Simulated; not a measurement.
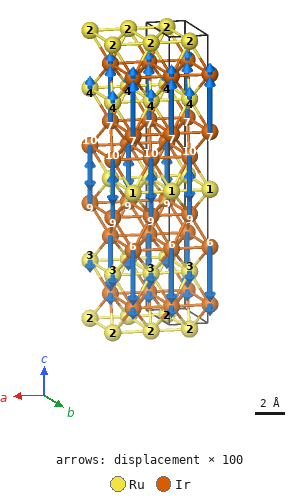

This is a relaxation of a crystal of Ir₃Ru₂ (a generated structure, set up in P-6m2) (coarse preliminary run). The starting structure is drawn; blue arrows show the displacements (the part carried along by the change of the cell is left out), magnified 100 times.

A ball-and-stick model of the cell of the calculation, repeated 3 × 2 × 1 with one cell outlined, seen from a free direction.

Method: DFT PBE, scalar-relativistic, plane waves, PAW.

The input:
```yaml
crystal:
  lattice:
    - [2.67054272, 0.0, 0.0]
    - [-1.33527136, 2.31275783, 0.0]
    - [0.0, 0.0, 22.46940688]
  atoms:
    - { symbol: Ru, position: [0.33333333, 0.66666667, 0.5] }
    - { symbol: Ru, position: [0.66666667, 0.33333333, 0.0] }
    - { symbol: Ru, position: [0.66666667, 0.33333333, 0.2] }
    - { symbol: Ru, position: [0.66666667, 0.33333333, 0.8] }
    - { symbol: Ir, position: [0.33333333, 0.66666667, 0.1] }
    - { symbol: Ir, position: [0.33333333, 0.66666667, 0.3] }
    - { symbol: Ir, position: [0.33333333, 0.66666667, 0.7] }
    - { symbol: Ir, position: [0.33333333, 0.66666667, 0.9] }
    - { symbol: Ir, position: [0.66666667, 0.33333333, 0.4] }
    - { symbol: Ir, position: [0.66666667, 0.33333333, 0.6] }
basis:
  ecutwfc: 420
kpoints:
  mp_grid: { grid: [6, 6, 1] }
hamiltonian:
  xc: pbe
scf:
  occupations: { method: gaussian, width: 0.1 }
  lower_state_search: "off"
output:
  forces: true
  stress: true
  eigenvalues: true
relax:
  adjacent_minimum: "off"
  f_tol: 0.04
  max_steps: 70
  cell: { stress_tol: 0.4 }
```

Command:
```bash
dft run input.yaml --threads 4 --pin off --max-ram 8192MiB --backend cpu --events-out ev --progress --plain --runs-dir out
```

### Which element moves most?

Iridium: up to 0.043 Å, against 0.010 Å for ruthenium.

### What did the optimiser do to the structure, and how much energy did it gain?

Over 4 accepted moves (5 points after the start) the energy falls by 77.6 meV per atom. Largest force component: 0.79 eV/Å at the start, 0.011 eV/Å at the end. Pressure: 10.86 GPa at the start and −0.01 GPa at the end. At 1 point the geometry stayed and the basis and grid were re-selected for the new cell (energy shift of 0.1 meV per atom at most each time). The largest moves relative to the cell, 0.043 Å, are those of Ir6 and Ir7. Ir6 goes along −c. By element the largest moves are Ir 0.043 Å, Ru 0.010 Å. The volume changes by +2.8 %, with a = b 2.671 → 2.755 Å (+3.2 %), c 22.469 → 21.701 Å (−3.4 %). Among the contacts that change: Ir10–Ir10 2.671 → 2.755 Å, Ru1–Ru1 2.671 → 2.755 Å, Ru1–Ir10 2.725 → 2.662 Å, Ru2–Ir5 2.725 → 2.683 Å. The space group stays P-6m2 (No. 187). The run took 29 s on 4 threads of Intel(R) Xeon(R) Processor @ 2.50GHz (Skylake/Cascade Lake), on a shared host, peak memory 0.65 GiB.

Limits of the set-up: the k-point mesh is coarse for a cell with partly filled bands.
